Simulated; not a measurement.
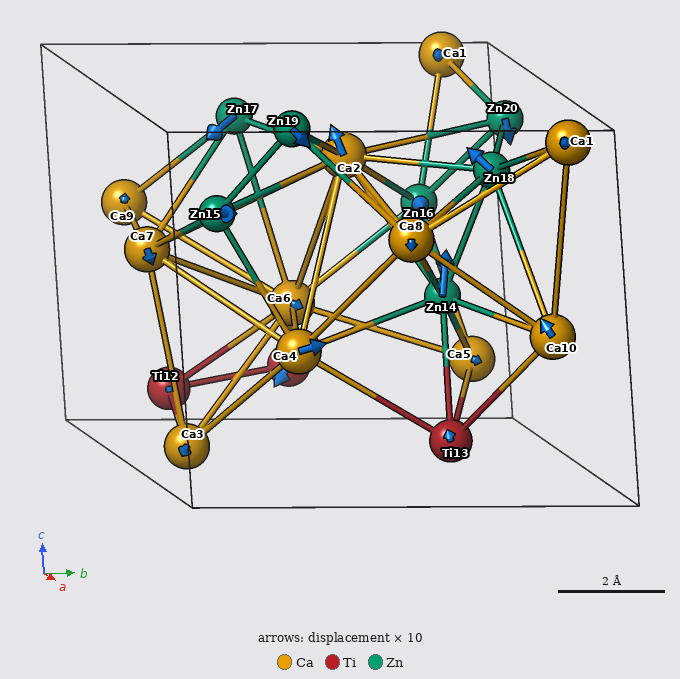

This is a relaxation of a crystal of Ca₁₀Ti₃Zn₇ (a generated structure, set up in P1) (coarse preliminary run). The starting structure is drawn; blue arrows show the displacements (the part carried along by the change of the cell is left out), magnified 10 times.

The picture is a ball-and-stick view of the cell of the calculation, seen from a free direction.

Case: elements placed on the bcc lattice with like neighbours, relaxed further on a centred mesh.

Method: DFT PBE, scalar-relativistic, plane waves, PAW. Settings: plane-wave cutoff 420 eV; k-point mesh 3 × 3 × 3; occupations gaussian; smearing width 0.1 eV; no spin polarisation; cell and atoms relaxed; force threshold 0.04 eV/Å; at most 25 steps.

What did the optimiser do to the structure, and how much energy did it gain?

The largest move relative to the cell is that of a Zn atom, 0.10 Å roughly along [−2 1 3]. Largest moves by element: Zn 0.10 Å, Ca 0.07 Å, Ti 0.06 Å. The drawn cell changes as follows: a 8.867 → 8.875 Å (+0.1 %), b 8.502 → 8.714 Å (+2.5 %), c 7.511 → 7.387 Å (−1.7 %), α 93.6° → 94.0°, β 84.9° → 84.7°, γ 75.1° → 74.0°; the volume changes by +0.3 %. Among the contacts that change: Ca–Ca 3.896 → 4.053 Å, Ca–Ca 4.599 → 4.462 Å, Ca–Zn 3.400 → 3.287 Å, Ca–Zn 3.412 → 3.523 Å. The space group stays P1 (No. 1). Over 3 accepted moves (5 points after the start) the energy falls by 1.8 meV per atom. The largest force component goes from 0.083 to 0.037 eV/Å. The pressure goes from 0.04 to −0.02 GPa. The line search rejected the trial step at point 3 of the run, counted from 0. At 1 point the geometry stayed and the basis and grid were re-selected for the new cell (energy shift of less than 0.05 meV per atom at most each time).

Timing: the PBE cell relaxation behind this (20 atoms in its input) took 72 s of wall time on 4 threads of AMD EPYC 9R45 (Zen 5), with a peak memory of 2.1 GiB. Launch command: `dft run input.yaml --threads 4 --pin off --max-ram 9216MiB --backend cpu --events-out ev --progress --plain --runs-dir out`. The host was shared, and the program was a development build.
